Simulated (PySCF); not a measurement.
# Geometry relaxation of GePH4Cl (part 1 of 3)

System: GePH4Cl, SMILES [PH2][GeH2][Cl].
Method: HF/6-31G**, RHF (PySCF 2.14.0).

The geometry comes from this level: GFN2-xTB symmetrised. Figures and captions count atoms from 1; the log counts them from 0 in places.

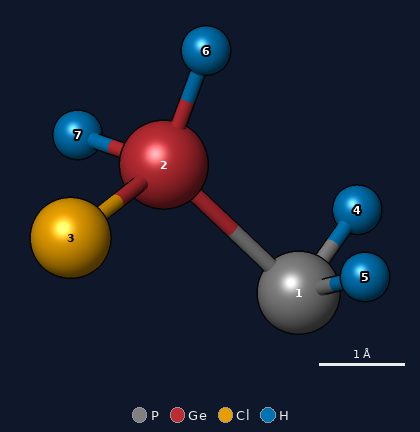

Figure 1. The starting structure (ball-and-stick view, seen at a tilt; atoms are numbered from 1 in the order of the input). Sticks mark near contacts.

## Input file (input.py)
```python
from pyscf import gto, symm
from pyscf.hessian import thermo
from pyscf.geomopt.geometric_solver import kernel as optimise

system = gto.M(
    atom='''
P       -1.438363      -0.159486      -1.402116
Ge       0.037427      -0.480496       0.345384
Cl       1.294357       1.203274       0.512034
H       -2.253473      -1.206236      -0.988616
H       -2.171803       0.777934      -0.681866
H       -0.553873      -0.692856       1.736074
H        0.955137      -1.673206       0.119904
''',
    max_memory=1860,
    basis='6-31g**',
    verbose=3,
)

calc0 = system.RHF()
calc0.conv_tol = 1e-10
converged, mol_eq = optimise(calc0, maxsteps=60, convergence_set='GAU_TIGHT')
print('converged:', converged)
print(mol_eq.tostring())

calc0.reset(mol_eq)
system = mol_eq
calc0.kernel()
if not calc0.converged:
    calc0 = calc0.newton().run(calc0.mo_coeff, calc0.mo_occ)
etot = calc0.e_tot
print('E = %.10f Eh' % etot)
hess = calc0.Hessian().kernel()
modes = thermo.harmonic_analysis(system, hess)
thermo.dump_normal_mode(system, modes)
symm.geom.TOLERANCE = 1e-3  # for the symmetry number
th = thermo.thermo(calc0, modes['freq_au'], 298.15, 101325)
thermo.dump_thermo(system, th)
```

Hardware: 1 thread of Arm Neoverse V1, 24 GiB of memory available, shared host.

Launch command:
```bash
OMP_NUM_THREADS=1 python input.py
```

## The program's output
```
#|     Arguments passed to driver run_optimizer():      |#
convergence_set           GAU_TIGHT
customengine              <pyscf.geomopt.geometric_solver.PySCFEngine object>
maxiter                   60
----------------------------------------------------------
Custom engine selected.
Bonds will be generated from interatomic distances less than 1.20 times sum of covalent radii
21 internal coordinates being used (instead of 21 Cartesians)
Internal coordinate system (atoms numbered from 1):
Distance 1-2
Distance 1-4
Distance 1-5
Distance 2-3
Distance 2-6
Distance 2-7
Angle 2-1-4
Angle 2-1-5
Angle 4-1-5
Angle 1-2-3
Angle 1-2-6
Angle 1-2-7
Angle 3-2-6
Angle 3-2-7
Angle 6-2-7
Dihedral 4-1-2-3
Dihedral 4-1-2-6
Dihedral 4-1-2-7
Dihedral 5-1-2-3
Dihedral 5-1-2-6
Dihedral 5-1-2-7
Translation-X 1-7
Translation-Y 1-7
Translation-Z 1-7
Rotation-A 1-7
Rotation-B 1-7
Rotation-C 1-7
<class 'geometric.internal.Distance'> : 6
<class 'geometric.internal.Angle'> : 9
<class 'geometric.internal.Dihedral'> : 6
<class 'geometric.internal.TranslationX'> : 1
<class 'geometric.internal.TranslationY'> : 1
<class 'geometric.internal.TranslationZ'> : 1
<class 'geometric.internal.RotationA'> : 1
<class 'geometric.internal.RotationB'> : 1
<class 'geometric.internal.RotationC'> : 1
> ===== Optimization Info: ====
> Job type: Energy minimization
> Maximum number of optimization cycles: 60
> Initial / maximum trust radius (Angstrom): 0.100 / 0.300
> Convergence Criteria:
> Will converge when all 5 criteria are reached:
>  |Delta-E| < 1.00e-06
>  RMS-Grad  < 1.00e-05
>  Max-Grad  < 1.50e-05
>  RMS-Disp  < 4.00e-05
>  Max-Disp  < 6.00e-05
> === End Optimization Info ===

Geometry optimization cycle 1
Cartesian coordinates (Angstrom)
 Atom        New coordinates             dX        dY        dZ
   P  -1.438363  -0.159486  -1.402116    0.000000  0.000000  0.000000
  Ge   0.037427  -0.480496   0.345384    0.000000  0.000000 -0.000000
  Cl   1.294357   1.203274   0.512034    0.000000  0.000000  0.000000
   H  -2.253473  -1.206236  -0.988616    0.000000  0.000000  0.000000
   H  -2.171803   0.777934  -0.681866    0.000000  0.000000  0.000000
   H  -0.553873  -0.692856   1.736074    0.000000  0.000000  0.000000
   H   0.955137  -1.673206   0.119904    0.000000  0.000000 -0.000000

WARN: Mole.unit (angstrom) is changed to Bohr

converged SCF energy = -2877.64827240844
--------------- RHF_Scanner gradients ---------------
         x                y                z
0 P    -0.0028579923    -0.0023385363     0.0001418874
1 Ge     0.0048757069     0.0236757038    -0.0054539385
2 Cl    -0.0146065858    -0.0221916603    -0.0006797525
3 H     0.0045594176     0.0088398825     0.0009509784
4 H     0.0038569035    -0.0079307936     0.0000650670
5 H     0.0061608560    -0.0028620728    -0.0002331706
6 H    -0.0019883058     0.0028074767     0.0052089288
----------------------------------------------
cycle 1: E = -2877.64827241  dE = -2877.65  norm(grad) = 0.0399598
Step    0 : Gradient = 1.510e-02/2.658e-02 (rms/max) Energy = -2877.6482724084
Hessian Eigenvalues: 2.30000e-02 5.00000e-02 5.00000e-02 ... 2.27151e-01 2.28184e-01 2.46865e-01

Geometry optimization cycle 2
Cartesian coordinates (Angstrom)
 Atom        New coordinates             dX        dY        dZ
   P  -1.440714  -0.163238  -1.369938   -0.002351 -0.003752  0.032178
  Ge   0.066236  -0.502377   0.370220    0.028809 -0.021881  0.024836
  Cl   1.330567   1.248490   0.516071    0.036210  0.045216  0.004037
   H  -2.275191  -1.241295  -1.007604   -0.021718 -0.035059 -0.018988
   H  -2.199633   0.817047  -0.701785   -0.027830  0.039113 -0.019919
   H  -0.589872  -0.684058   1.744217   -0.035999  0.008798  0.008143
   H   0.978015  -1.705640   0.089617    0.022878 -0.032434 -0.030287
converged SCF energy = -2877.65171132463
--------------- RHF_Scanner gradients ---------------
         x                y                z
0 P     0.0019077053    -0.0006629457    -0.0011969996
1 Ge     0.0017034237     0.0080659680    -0.0030223989
2 Cl    -0.0018827738    -0.0028575698     0.0002167588
3 H    -0.0012435029    -0.0010206116     0.0005945830
4 H    -0.0011044840     0.0011423735     0.0009900895
5 H    -0.0002240908    -0.0018532286     0.0012045340
6 H     0.0008437225    -0.0028139858     0.0012134331
----------------------------------------------
cycle 2: E = -2877.65171132  dE = -0.00343892  norm(grad) = 0.0107634
Step    1 : Displace = 4.636e-02/5.807e-02 (rms/max) Trust = 1.000e-01 (=) Grad = 4.068e-03/8.780e-03 (rms/max) E (change) = -2877.6517113246 (-3.439e-03) Quality = 1.059
Hessian Eigenvalues: 2.29876e-02 5.00000e-02 5.00000e-02 ... 2.27251e-01 2.29494e-01 2.47642e-01

Geometry optimization cycle 3
Cartesian coordinates (Angstrom)
 Atom        New coordinates             dX        dY        dZ
   P  -1.438218  -0.163024  -1.363719    0.002496  0.000215  0.006218
  Ge   0.062739  -0.515213   0.380597   -0.003497 -0.012836  0.010377
  Cl   1.329411   1.248419   0.510682   -0.001156 -0.000071 -0.005389
   H  -2.271762  -1.242174  -1.015056    0.003429 -0.000879 -0.007452
   H  -2.195872   0.815987  -0.700405    0.003761 -0.001060  0.001380
   H  -0.593804  -0.674695   1.751885   -0.003932  0.009363  0.007668
   H   0.976914  -1.700372   0.076814   -0.001101  0.005268 -0.012803
converged SCF energy = -2877.65192674049
--------------- RHF_Scanner gradients ---------------
         x                y                z
0 P    -0.0003232836    -0.0001692643    -0.0001245571
1 Ge     0.0012068626     0.0012482899    -0.0002787732
2 Cl    -0.0003105351    -0.0004127305     0.0000239690
3 H     0.0000383149    -0.0002133002     0.0001757532
4 H     0.0000288566     0.0002795866    -0.0000219752
5 H    -0.0002302980    -0.0006007326    -0.0001176416
6 H    -0.0004099175    -0.0001318489     0.0003432249
----------------------------------------------
cycle 3: E = -2877.65192674  dE = -0.000215416  norm(grad) = 0.00209686
Step    2 : Displace = 1.069e-02/1.686e-02 (rms/max) Trust = 1.414e-01 (+) Grad = 7.925e-04/1.759e-03 (rms/max) E (change) = -2877.6519267405 (-2.154e-04) Quality = 1.185
Hessian Eigenvalues: 2.26367e-02 5.00000e-02 5.00000e-02 ... 2.27461e-01 2.29085e-01 2.48570e-01

Geometry optimization cycle 4
Cartesian coordinates (Angstrom)
 Atom        New coordinates             dX        dY        dZ
   P  -1.436443  -0.162023  -1.362302    0.001775  0.001001  0.001417
  Ge   0.060025  -0.520074   0.384278   -0.002715 -0.004860  0.003681
  Cl   1.328157   1.246428   0.507912   -0.001255 -0.001991 -0.002770
   H  -2.274092  -1.240743  -1.024445   -0.002331  0.001431 -0.009388
   H  -2.196577   0.813262  -0.697570   -0.000704 -0.002725  0.002835
   H  -0.591398  -0.668109   1.758726    0.002405  0.006585  0.006841
   H   0.979738  -1.699813   0.074198    0.002824  0.000560 -0.002616
converged SCF energy = -2877.65194901846
--------------- RHF_Scanner gradients ---------------
         x                y                z
0 P    -0.0002664226    -0.0001035806    -0.0000071102
1 Ge     0.0002194778     0.0000684401     0.0001527604
2 Cl     0.0000203088     0.0000041802     0.0000422592
3 H     0.0000570207     0.0000766213     0.0000826029
4 H     0.0000964522     0.0000012524    -0.0001050958
5 H    -0.0001539045    -0.0000530886    -0.0000680377
6 H     0.0000270676     0.0000061752    -0.0000973788
----------------------------------------------
cycle 4: E = -2877.65194902  dE = -2.2278e-05  norm(grad) = 0.000487698
Step    3 : Displace = 6.398e-03/9.828e-03 (rms/max) Trust = 2.000e-01 (+) Grad = 1.843e-04/2.859e-04 (rms/max) E (change) = -2877.6519490185 (-2.228e-05) Quality = 1.151
Hessian Eigenvalues: 1.96774e-02 5.00000e-02 5.00000e-02 ... 2.27628e-01 2.32854e-01 2.49016e-01

Geometry optimization cycle 5
Cartesian coordinates (Angstrom)
 Atom        New coordinates             dX        dY        dZ
   P  -1.435750  -0.160627  -1.361942    0.000693  0.001396  0.000360
  Ge   0.059067  -0.520845   0.385086   -0.000958 -0.000771  0.000807
  Cl   1.328094   1.245669   0.505922   -0.000063 -0.000759 -0.001990
   H  -2.273932  -1.240875  -1.029803    0.000160 -0.000132 -0.005359
   H  -2.197860   0.811847  -0.694957   -0.001283 -0.001415  0.002612
   H  -0.589222  -0.666007   1.761167    0.002176  0.002102  0.002440
   H   0.979013  -1.700233   0.075327   -0.000725 -0.000421  0.001129
converged SCF energy = -2877.65195194998
--------------- RHF_Scanner gradients ---------------
         x                y                z
0 P    -0.0000432966    -0.0001214290    -0.0000503911
1 Ge    -0.0000100526    -0.0001133743     0.0000969030
2 Cl     0.0000327479     0.0000249122     0.0000463357
3 H    -0.0000297577     0.0000540109     0.0000565553
4 H     0.0000476465     0.0000361709    -0.0000253728
5 H    -0.0000347245     0.0000175625    -0.0000417906
6 H     0.0000374370     0.0001021468    -0.0000822395
----------------------------------------------
cycle 5: E = -2877.65195195  dE = -2.93152e-06  norm(grad) = 0.000280048
Step    4 : Displace = 3.061e-03/5.376e-03 (rms/max) Trust = 2.828e-01 (+) Grad = 1.058e-04/1.495e-04 (rms/max) E (change) = -2877.6519519500 (-2.932e-06) Quality = 1.443
Hessian Eigenvalues: 9.03896e-03 5.00000e-02 5.00000e-02 ... 2.27530e-01 2.29205e-01 2.50746e-01

Geometry optimization cycle 6
Cartesian coordinates (Angstrom)
 Atom        New coordinates             dX        dY        dZ
   P  -1.435092  -0.157761  -1.361261    0.000658  0.002866  0.000682
  Ge   0.058312  -0.520892   0.385842   -0.000755 -0.000048  0.000757
  Cl   1.329091   1.244834   0.502912    0.000997 -0.000835 -0.003010
   H  -2.271688  -1.241600  -1.036743    0.002244 -0.000725 -0.006940
   H  -2.200996   0.809537  -0.690939   -0.003136 -0.002310  0.004018
   H  -0.587080  -0.663341   1.763588    0.002142  0.002667  0.002421
   H   0.976863  -1.701849   0.077398   -0.002151 -0.001615  0.002072
converged SCF energy = -2877.65195441599
--------------- RHF_Scanner gradients ---------------
         x                y                z
0 P     0.0001007546    -0.0000976034    -0.0000322106
1 Ge    -0.0001822702    -0.0001259907    -0.0000068681
2 Cl     0.0000058955     0.0000417163     0.0000232020
3 H    -0.0000715005     0.0000460172     0.0000214459
4 H     0.0000211972     0.0000464784     0.0000122605
5 H     0.0000580066     0.0000194310     0.0000134288
6 H     0.0000679168     0.0000699511    -0.0000312585
----------------------------------------------
cycle 6: E = -2877.65195442  dE = -2.46601e-06  norm(grad) = 0.000311492
Step    5 : Displace = 4.394e-03/7.357e-03 (rms/max) Trust = 3.000e-01 (+) Grad = 1.177e-04/2.217e-04 (rms/max) E (change) = -2877.6519544160 (-2.466e-06) Quality = 1.426
Hessian Eigenvalues: 4.08941e-03 5.00000e-02 5.00000e-02 ... 2.27947e-01 2.31776e-01 2.52528e-01

Geometry optimization cycle 7
Cartesian coordinates (Angstrom)
 Atom        New coordinates             dX        dY        dZ
   P  -1.434696  -0.153905  -1.360373    0.000397  0.003856  0.000888
  Ge   0.057924  -0.519992   0.386489   -0.000388  0.000900  0.000647
  Cl   1.332106   1.243546   0.499907    0.003015 -0.001288 -0.003005
   H  -2.267313  -1.243266  -1.044130    0.004375 -0.001666 -0.007387
   H  -2.205989   0.806236  -0.685904   -0.004993 -0.003301  0.005035
   H  -0.585848  -0.659794   1.765305    0.001232  0.003547  0.001717
   H   0.973225  -1.703895   0.079503   -0.003638 -0.002047  0.002105
converged SCF energy = -2877.65195663159
--------------- RHF_Scanner gradients ---------------
         x                y                z
0 P     0.0001554902    -0.0000598683     0.0000005649
1 Ge    -0.0002098590    -0.0000911884    -0.0000719166
2 Cl    -0.0000227161     0.0000592461    -0.0000125083
3 H    -0.0000835196     0.0000290600    -0.0000128814
4 H     0.0000123476     0.0000506115     0.0000252108
5 H     0.0001009683    -0.0000190722     0.0000415715
6 H     0.0000472886     0.0000312113     0.0000299590
----------------------------------------------
cycle 7: E = -2877.65195663  dE = -2.21561e-06  norm(grad) = 0.000342348
Step    6 : Displace = 5.523e-03/8.773e-03 (rms/max) Trust = 3.000e-01 (=) Grad = 1.294e-04/2.399e-04 (rms/max) E (change) = -2877.6519566316 (-2.216e-06) Quality = 1.508
Hessian Eigenvalues: 1.94469e-03 5.00000e-02 5.00000e-02 ... 2.27871e-01 2.48494e-01 2.58456e-01

Geometry optimization cycle 8
Cartesian coordinates (Angstrom)
 Atom        New coordinates             dX        dY        dZ
   P  -1.434616  -0.148048  -1.359124    0.000080  0.005857  0.001249
  Ge   0.057699  -0.517811   0.387128   -0.000225  0.002181  0.000639
  Cl   1.338648   1.240908   0.496769    0.006542 -0.002637 -0.003138
   H  -2.259305  -1.246462  -1.053606    0.008008 -0.003195 -0.009476
   H  -2.214637   0.800673  -0.678599   -0.008648 -0.005562  0.007305
   H  -0.585550  -0.653681   1.766634    0.000298  0.006112  0.001328
   H   0.967170  -1.706652   0.081597   -0.006055 -0.002757  0.002093
converged SCF energy = -2877.65195934721
--------------- RHF_Scanner gradients ---------------
         x                y                z
0 P     0.0001356820    -0.0000074637     0.0000376101
1 Ge    -0.0001427776    -0.0000173740    -0.0000939094
2 Cl    -0.0000512555     0.0000622961    -0.0000517893
3 H    -0.0000639703     0.0000113112    -0.0000409290
4 H     0.0000099351     0.0000419070     0.0000187506
5 H     0.0000975604    -0.0000655757     0.0000509786
6 H     0.0000148260    -0.0000251009     0.0000792884
----------------------------------------------
cycle 8: E = -2877.65195935  dE = -2.71562e-06  norm(grad) = 0.000300386
Step    7 : Displace = 8.550e-03/1.284e-02 (rms/max) Trust = 3.000e-01 (=) Grad = 1.135e-04/1.718e-04 (rms/max) E (change) = -2877.6519593472 (-2.716e-06) Quality = 1.450
Hessian Eigenvalues: 1.27036e-03 5.00000e-02 5.00000e-02 ... 2.27720e-01 2.46612e-01 2.51045e-01

Geometry optimization cycle 9
Cartesian coordinates (Angstrom)
 Atom        New coordinates             dX        dY        dZ
   P  -1.435034  -0.142348  -1.358055   -0.000418  0.005700  0.001069
  Ge   0.057643  -0.514953   0.387430   -0.000056  0.002858  0.000302
  Cl   1.347087   1.237412   0.495268    0.008439 -0.003497 -0.001501
   H  -2.250258  -1.250245  -1.061511    0.009047 -0.003783 -0.007905
   H  -2.224203   0.794470  -0.671684   -0.009565 -0.006203  0.006915
   H  -0.586536  -0.646595   1.766921   -0.000986  0.007086  0.000288
   H   0.960709  -1.708814   0.082430   -0.006461 -0.002162  0.000833
converged SCF energy = -2877.65196160445
--------------- RHF_Scanner gradients ---------------
         x                y                z
0 P     0.0000591951     0.0000257942     0.0000467666
1 Ge    -0.0000222163     0.0000373296    -0.0000601600
2 Cl    -0.0000534714     0.0000395452    -0.0000602052
3 H    -0.0000269376    -0.0000013505    -0.0000422195
4 H     0.0000093010     0.0000217083     0.0000039533
5 H     0.0000486188    -0.0000751565     0.0000325959
6 H    -0.0000144895    -0.0000478702     0.0000792688
----------------------------------------------
cycle 9: E = -2877.6519616  dE = -2.25724e-06  norm(grad) = 0.000202123
Step    8 : Displace = 8.965e-03/1.338e-02 (rms/max) Trust = 3.000e-01 (=) Grad = 7.640e-05/9.526e-05 (rms/max) E (change) = -2877.6519616045 (-2.257e-06) Quality = 1.370
Hessian Eigenvalues: 1.18273e-03 5.00000e-02 5.00000e-02 ... 2.27611e-01 2.29571e-01 2.51177e-01

Geometry optimization cycle 10
Cartesian coordinates (Angstrom)
 Atom        New coordinates             dX        dY        dZ
   P  -1.435593  -0.139815  -1.357755   -0.000559  0.002532  0.000300
  Ge   0.057638  -0.513124   0.387306   -0.000005  0.001829 -0.000124
  Cl   1.352566   1.235002   0.495960    0.005479 -0.002410  0.000693
   H  -2.245270  -1.252542  -1.064080    0.004988 -0.002297 -0.002568
   H  -2.229454   0.791058  -0.668747   -0.005251 -0.003412  0.002937
   H  -0.587867  -0.642342   1.766367   -0.001331  0.004253 -0.000555
   H   0.957389  -1.709310   0.081746   -0.003321 -0.000496 -0.000684
converged SCF energy = -2877.65196257384
--------------- RHF_Scanner gradients ---------------
         x                y                z
0 P    -0.0000040954     0.0000214867     0.0000234426
1 Ge     0.0000386614     0.0000356051    -0.0000104953
2 Cl    -0.0000277186     0.0000087237    -0.0000321108
3 H    -0.0000004178    -0.0000025595    -0.0000198280
4 H     0.0000061017     0.0000038687    -0.0000037498
5 H     0.0000022744    -0.0000388606     0.0000066091
6 H    -0.0000148057    -0.0000282641     0.0000361322
----------------------------------------------
cycle 10: E = -2877.65196257  dE = -9.6939e-07  norm(grad) = 0.000100622
Step    9 : Displace = 4.825e-03/6.953e-03 (rms/max) Trust = 3.000e-01 (=) Grad = 3.803e-05/5.360e-05 (rms/max) E (change) = -2877.6519625738 (-9.694e-07) Quality = 1.241
Hessian Eigenvalues: 1.32609e-03 5.00000e-02 5.00000e-02 ... 2.27610e-01 2.28630e-01 2.50945e-01

Geometry optimization cycle 11
Cartesian coordinates (Angstrom)
 Atom        New coordinates             dX        dY        dZ
   P  -1.435798  -0.139975  -1.357920   -0.000205 -0.000159 -0.000165
  Ge   0.057600  -0.512849   0.387134   -0.000037  0.000275 -0.000172
  Cl   1.353481   1.234517   0.496928    0.000914 -0.000485  0.000968
   H  -2.244903  -1.252878  -1.063294    0.000367 -0.000336  0.000786
   H  -2.229876   0.790812  -0.669034   -0.000422 -0.000246 -0.000287
   H  -0.588341  -0.641760   1.765987   -0.000475  0.000582 -0.000380
   H   0.957246  -1.708940   0.080997   -0.000143  0.000370 -0.000750
converged SCF energy = -2877.65196272195
--------------- RHF_Scanner gradients ---------------
         x                y                z
0 P    -0.0000112775     0.0000063522     0.0000035691
1 Ge     0.0000229984     0.0000109897     0.0000048880
2 Cl    -0.0000066882    -0.0000020075    -0.0000080354
3 H     0.0000028667    -0.0000003301    -0.0000037685
4 H     0.0000027676    -0.0000009446    -0.0000017189
5 H    -0.0000065172    -0.0000085397    -0.0000017060
6 H    -0.0000041497    -0.0000055201     0.0000067717
```

Cost: the PySCF run behind this (7 atoms in its input) took 5.4 min of wall time on one thread of Arm Neoverse V1. The machine was shared, so the time is rough.
